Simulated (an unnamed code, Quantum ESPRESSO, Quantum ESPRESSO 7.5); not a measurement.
# Evanescent states of Si, diamond type, lattice constant set to 5.387 Å

Aim: how fast states decay in the gap of Si, diamond type, lattice constant set to 5.387 Å.

Calculated with Quantum ESPRESSO 7.5; plane-wave DFT, LDA, PseudoDojo norm-conserving pseudopotentials (cross-check by the unnamed code with PAW datasets).

### Step 1. The structure

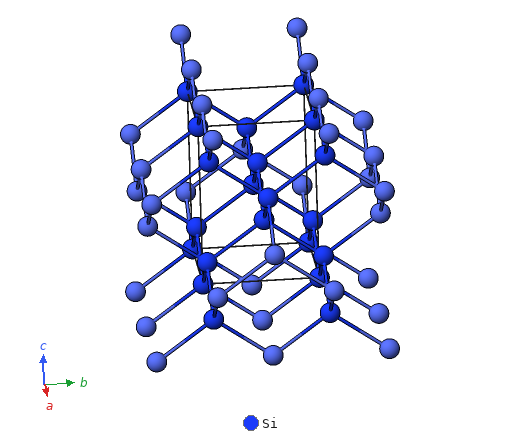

Start, viewed from the side, with the c axis up; silicon blue. 2×1×1 cells are drawn. Some periodic images of atoms are drawn too.

### Step 2. Self-consistent run

pwcond needs a cell whose third axis lies along the current and stands perpendicular to the other two.

The input, scf.in:

```
&control
  prefix = 'scf'
  outdir = './out'
  pseudo_dir = './pseudo'
  calculation = 'scf'
  tprnfor = .true.
/
&system
  ibrav = 0
  nat = 4
  ntyp = 1
  ecutwfc = 28
  ecutrho = 112
  occupations = 'fixed'
  nbnd = 12
/
&electrons
  conv_thr = 1e-09
  mixing_beta = 0.6
  electron_maxstep = 120
/
ATOMIC_SPECIES
  Si  28.0850  Si.dojo-sr-lda-0.4.1-standard.upf
CELL_PARAMETERS angstrom
  3.80918423025193 0.00000000000000 0.00000000000000
  0.00000000000000 3.80918423025193 0.00000000000000
  0.00000000000000 0.00000000000000 5.38700000000000
ATOMIC_POSITIONS crystal
  Si  0.000000000000 0.000000000000 0.000000000000
  Si  0.500000000000 0.000000000000 0.250000000000
  Si  0.500000000000 0.500000000000 0.500000000000
  Si  0.000000000000 0.500000000000 0.750000000000
K_POINTS automatic
  6 6 6 0 0 0
```

Started as:

```console
> OMP_NUM_THREADS=1 mpirun -n 2 pw.x -nk 2 -in scf.in > scf.out
```

Output:

```text
Program PWSCF v.7.5 starts
[citation notice left out]

     Parallel version (MPI & OpenMP), running on       2 processor cores
     Number of MPI processes:                 2
     Threads/MPI process:                     1

     MPI processes distributed on     1 nodes
[...]
Current dimensions of program PWSCF are:
     Max number of different atomic species (ntypx) = 10
     Max number of k-points (npk) =  40000
     Max angular momentum in pseudopotentials (lmaxx) =  4
     Found identity + ( -0.5000 -0.5000 -0.5000) symmetry
     This is a supercell, fractional translations are disabled
     Message from routine setup:
     using ibrav=0 with symmetry is DISCOURAGED, use correct ibrav instead

     K-points division:     npool     =       2
     Subspace diagonalization in iterative solution of the eigenvalue problem:
     a serial algorithm will be used

     G-vector sticks info
     --------------------
     sticks:   dense  smooth     PW     G-vecs:    dense   smooth      PW
     Sum         465     465    145                10555    10555    1891

     Using Slab Decomposition

     bravais-lattice index     =            0
     lattice parameter (alat)  =       7.1983  a.u.
     unit-cell volume          =     527.4819 (a.u.)^3
     number of atoms/cell      =            4
     number of atomic types    =            1
     number of electrons       =        16.00
     number of Kohn-Sham states=           12
     kinetic-energy cutoff     =      28.0000  Ry
     charge density cutoff     =     112.0000  Ry
     scf convergence threshold =      1.0E-09
     mixing beta               =       0.6000
     number of iterations used =            8  plain     mixing
     Exchange-correlation= SLA  PW   NOGX NOGC
                           (   1   4   0   0   0   0   0)

     celldm(1)=   7.198315  celldm(2)=   0.000000  celldm(3)=   0.000000
     celldm(4)=   0.000000  celldm(5)=   0.000000  celldm(6)=   0.000000

     crystal axes: (cart. coord. in units of alat)
               a(1) = (   1.000000   0.000000   0.000000 )
               a(2) = (   0.000000   1.000000   0.000000 )
               a(3) = (   0.000000   0.000000   1.414214 )

     reciprocal axes: (cart. coord. in units 2 pi/alat)
               b(1) = (  1.000000  0.000000  0.000000 )
               b(2) = (  0.000000  1.000000  0.000000 )
               b(3) = (  0.000000  0.000000  0.707107 )

     PseudoPot. # 1 for Si read from file:
     ./pseudo/Si.dojo-sr-lda-0.4.1-standard.upf
     Pseudo is Norm-conserving + core correction, Zval =  4.0
     Generated using ONCVPSP code by D. R. Hamann
     Using radial grid of 1510 points,  6 beta functions with:
                l(1) =   0
                l(2) =   0
                l(3) =   1
                l(4) =   1
                l(5) =   2
                l(6) =   2

     atomic species   valence    mass     pseudopotential
     Si                4.00    28.08500     Si( 1.00)

      8 Sym. Ops. (no inversion) found

   Cartesian axes

     site n.     atom                  positions (alat units)
         1        Si     tau(   1) = (   0.0000000   0.0000000   0.0000000  )
         2        Si     tau(   2) = (   0.5000000   0.0000000   0.3535534  )
         3        Si     tau(   3) = (   0.5000000   0.5000000   0.7071068  )
         4        Si     tau(   4) = (   0.0000000   0.5000000   1.0606602  )

     number of k points=    40
                       cart. coord. in units 2pi/alat
        k(    1) = (   0.0000000   0.0000000   0.0000000), wk =   0.0092593
        k(    2) = (   0.0000000   0.0000000   0.1178511), wk =   0.0185185
        k(    3) = (   0.0000000   0.0000000   0.2357023), wk =   0.0185185
        k(    4) = (   0.0000000   0.0000000  -0.3535534), wk =   0.0092593
        k(    5) = (   0.0000000   0.1666667   0.0000000), wk =   0.0370370
        k(    6) = (   0.0000000   0.1666667   0.1178511), wk =   0.0740741
        k(    7) = (   0.0000000   0.1666667   0.2357023), wk =   0.0740741
        k(    8) = (   0.0000000   0.1666667  -0.3535534), wk =   0.0370370
        k(    9) = (   0.0000000   0.3333333   0.0000000), wk =   0.0370370
        k(   10) = (   0.0000000   0.3333333   0.1178511), wk =   0.0740741
[...]
k(   40) = (  -0.5000000  -0.5000000  -0.3535534), wk =   0.0092593

     Dense  grid:    10555 G-vectors     FFT dimensions: (  25,  25,  36)

     Estimated max dynamical RAM per process >      14.32 MB

     Estimated total dynamical RAM >      26.06 MB

     Initial potential from superposition of free atoms

     starting charge      15.9978, renormalised to      16.0000
     Starting wfcs are   16 randomized atomic wfcs

     total cpu time spent up to now is        0.4 secs

     per-process dynamical memory:    16.1 Mb

     Self-consistent Calculation

     iteration #  1     ecut=    28.00 Ry     beta= 0.60
     Davidson diagonalization with overlap
     ethr =  1.00E-02,  avg # of iterations =  3.9

     Threshold (ethr) on eigenvalues was too large:
     Diagonalizing with lowered threshold

     Davidson diagonalization with overlap
     ethr =  6.82E-04,  avg # of iterations =  2.0

     total cpu time spent up to now is        0.7 secs

     total energy              =     -34.09633056 Ry
     estimated scf accuracy    <       0.12063886 Ry

     iteration #  2     ecut=    28.00 Ry     beta= 0.60
[...]
total energy              =     -34.09884284 Ry
     estimated scf accuracy    <       0.01004572 Ry

     iteration #  3     ecut=    28.00 Ry     beta= 0.60
[...]
total energy              =     -34.09982713 Ry
     estimated scf accuracy    <       0.00022061 Ry

     iteration #  4     ecut=    28.00 Ry     beta= 0.60
[...]
c_bands:  1 eigenvalues not converged
[...]
total energy              =     -34.09988943 Ry
     estimated scf accuracy    <       0.00000978 Ry

     iteration #  5     ecut=    28.00 Ry     beta= 0.60
[...]
total energy              =     -34.09989234 Ry
     estimated scf accuracy    <       0.00000024 Ry

     iteration #  6     ecut=    28.00 Ry     beta= 0.60
[...]
total energy              =     -34.09989238 Ry
     estimated scf accuracy    <       0.00000009 Ry

     iteration #  7     ecut=    28.00 Ry     beta= 0.60
[...]
total energy              =     -34.09989239 Ry
     estimated scf accuracy    <          1.5E-09 Ry

     iteration #  8     ecut=    28.00 Ry     beta= 0.60
[...]
End of self-consistent calculation

          k = 0.0000 0.0000 0.0000 (  1297 PWs)   bands (ev):

    -5.8361  -1.6084  -1.6084   3.3776   3.3776   6.2926   6.2935   6.2935
     6.8664   6.8664   8.8385   8.8394

          k = 0.0000 0.0000 0.1179 (  1321 PWs)   bands (ev):

    -5.7122  -2.8432  -0.2280   3.4891   3.4891   5.6011   5.8492   5.8492
     6.7340   7.3344   8.5449   9.4329

          k = 0.0000 0.0000 0.2357 (  1309 PWs)   bands (ev):

    -5.3423  -3.8935   1.2474   3.8199   3.8199   4.2521   5.0680   5.0680
     6.9028   7.9274   8.1655  10.6546

          k = 0.0000 0.0000-0.3536 (  1298 PWs)   bands (ev):

    -4.7324  -4.7324   2.7608   2.7608   4.3573   4.3573   4.3573   4.3573
     7.3255   7.3255   9.3402   9.3402

          k = 0.0000 0.1667 0.0000 (  1322 PWs)   bands (ev):

    -5.5893  -1.7430  -1.3428   2.3283   3.5750   4.6873   5.3985   6.1759
     7.0962   8.7566   9.0920   9.2370

          k = 0.0000 0.1667 0.1179 (  1323 PWs)   bands (ev):

    -5.4675  -2.7023  -0.3334   2.5503   3.6821   3.8745   5.8319   5.8326
     7.2337   8.6298   8.9308   9.4980

[...]
highest occupied, lowest unoccupied level (ev):     6.2935    6.7340

!    total energy              =     -34.09989239 Ry
     estimated scf accuracy    <          2.0E-11 Ry

     The total energy is the sum of the following terms:
     one-electron contribution =      10.06649636 Ry
     hartree contribution      =       2.15209965 Ry
     xc contribution           =     -12.45241655 Ry
     ewald contribution        =     -33.86607186 Ry

     convergence has been achieved in   8 iterations

     Forces acting on atoms (cartesian axes, Ry/au):

     atom    1 type  1   force =     0.00000000    0.00000000    0.00000000
     atom    2 type  1   force =     0.00000000    0.00000000   -0.00000002
     atom    3 type  1   force =     0.00000000    0.00000000    0.00000000
     atom    4 type  1   force =     0.00000000    0.00000000    0.00000002

     Total force =     0.000000     Total SCF correction =     0.000002
     SCF correction compared to forces is large: reduce conv_thr to get better values

[...]
=------------------------------------------------------------------------------=
   JOB DONE.
=------------------------------------------------------------------------------=
```

Wall time 2.5 s (2 MPI ranks of AMD EPYC 9R45, shared host); peak memory 0.12 GiB.

This step gave:

| Item | Value |
| --- | --- |
| free energy | -463.9527 eV |
| valence top, on the run's zero | 6.293 eV |
| conduction bottom, on the run's zero | 6.734 eV |
| gap by band count | 0.4405 eV |

The run needed 8 iterations to bring the estimated error under 1e-09 Ry.

(Continued in part 2 of 3.)

[Logs are printed without paths, hosts, clocks, repeated set-up lines and the standing remarks that a program may print on its own settings, such as how far it seeks lower states.]

[Hosts, paths, dates, database ids (printed as entryN), source tags and the programs' standing remarks are cut or masked in the printed files.]

[Maps of the electrostatic potential energy from the unnamed code leave out the sawtooth potential of an applied field or a dipole correction, so their vacuum need not be flat; planar profiles and work functions include it.]
